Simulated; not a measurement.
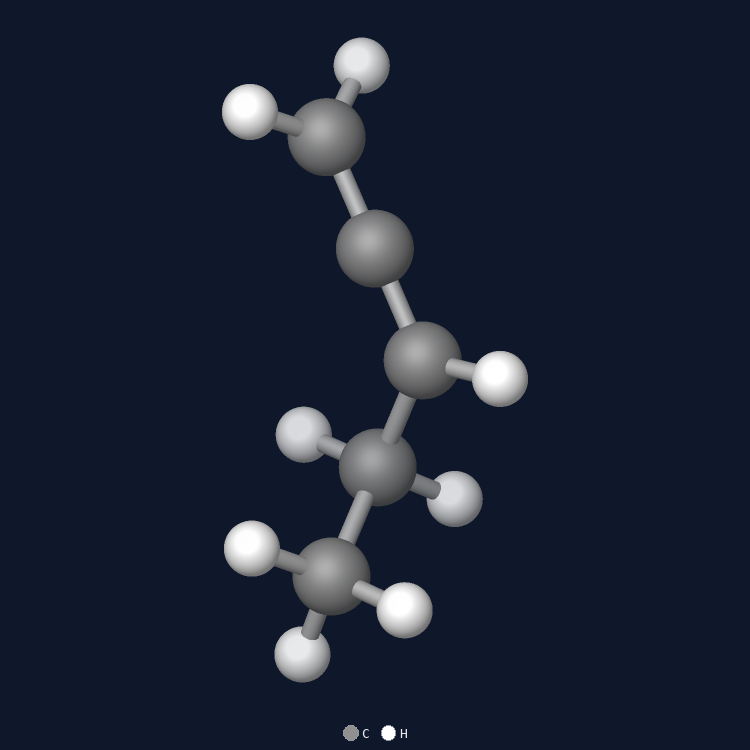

The structure as it stands in the input.

Input:

```yaml
crystal:
  periodic: [false, false, false]
  atoms:
    - {symbol: C, position_ang: [-0.968516, 1.939528, 1.694393]}
    - {symbol: C, position_ang: [-0.355588, 0.895751, 1.218121]}
    - {symbol: C, position_ang: [0.260775, -0.142523, 0.733550]}
    - {symbol: C, position_ang: [0.766452, -0.259703, -0.674989]}
    - {symbol: C, position_ang: [0.108723, -1.406993, -1.430620]}
    - {symbol: H, position_ang: [-2.047752, 2.037947, 1.630815]}
    - {symbol: H, position_ang: [-0.421190, 2.744702, 2.174584]}
    - {symbol: H, position_ang: [0.410595, -1.001953, 1.386345]}
    - {symbol: H, position_ang: [0.598284, 0.684536, -1.197935]}
    - {symbol: H, position_ang: [1.850925, -0.417919, -0.648662]}
    - {symbol: H, position_ang: [0.270402, -2.359823, -0.919605]}
    - {symbol: H, position_ang: [-0.969518, -1.252431, -1.511108]}
    - {symbol: H, position_ang: [0.516808, -1.495816, -2.440091]}
basis:
  gaussian: {orbitals: def2-SVP}
hamiltonian: {xc: {name: BLYP}}
md: {timestep: 1 fs, n_steps: 30, ensemble: nvt_langevin, temperature: 500, initial_velocities: maxwell_boltzmann, friction: 0.01, seed: 662}
```

It was started with:

```sh
dft run in.yaml --threads 4 --pin off --events-out ev --progress --plain --max-ram 10444MiB
```

Output (its end):

```
mean field -5306.71888627 eV, -195.0183220472 hartree, gradient 2.7e-5 eV, S^2 0.000000; 1 other end points of the search recorded, 0 dependent functions left out
the calculation of the forces begins
reference -5306.71920966 eV, -195.0183339315 hartree; 19, 19 occupied and 91, 91 virtual orbitals, 1254 factors
md step    30: t =    30.00 fs  T =   333.1 K  F+E_penalty+E_count = -5306.71888627 eV  E_kin = 0.559655 eV  (32 SCF iters)
Total energy: -5306.71920966 eV, -195.0183339315 hartree
Atom 0 at    -0.979540     1.950586     1.783865 Å, force     0.763278    -0.308136    -0.710445 eV/Å
Atom 1 at    -0.437703     0.950000     1.116765 Å, force     0.533167    -0.997616     0.157439 eV/Å
Atom 2 at     0.280925    -0.078578     0.675214 Å, force     0.097901     0.229761    -1.076115 eV/Å
Atom 3 at     0.820486    -0.268466    -0.828565 Å, force    -0.852876     0.016778     2.725390 eV/Å
Atom 4 at     0.230914    -1.553222    -1.367978 Å, force     0.688273    -0.393227    -0.839456 eV/Å
Atom 5 at    -2.022642     2.203892     1.789532 Å, force    -0.985767     0.137196     0.095574 eV/Å
Atom 6 at    -0.260711     2.635500     2.214805 Å, force     0.219398     0.712513     0.538077 eV/Å
Atom 7 at     0.426125    -0.951593     1.373363 Å, force    -0.007377     0.449974    -0.472621 eV/Å
Atom 8 at     0.593882     0.595451    -1.437556 Å, force    -0.421217     0.768054    -0.348975 eV/Å
Atom 9 at     1.905142    -0.334226    -0.779339 Å, force     0.780120    -0.072717    -0.011479 eV/Å
Atom 10 at     0.754592    -2.409396    -0.866656 Å, force    -0.138737     0.044751    -0.622826 eV/Å
Atom 11 at    -0.823670    -1.662877    -1.098187 Å, force    -0.525723     0.090626    -0.196796 eV/Å
Atom 12 at     0.361541    -1.521283    -2.495967 Å, force    -0.150439    -0.677957     0.762233 eV/Å
Dipole moment:     0.056100    -0.039157    -0.067187 e Å
```

Self-consistency was reached.

Run time: a run of the calculation behind this (13 atoms in its input) took 29 s of wall time on 4 threads of Arm Neoverse V2. The host was shared with other jobs. The program was a development build.
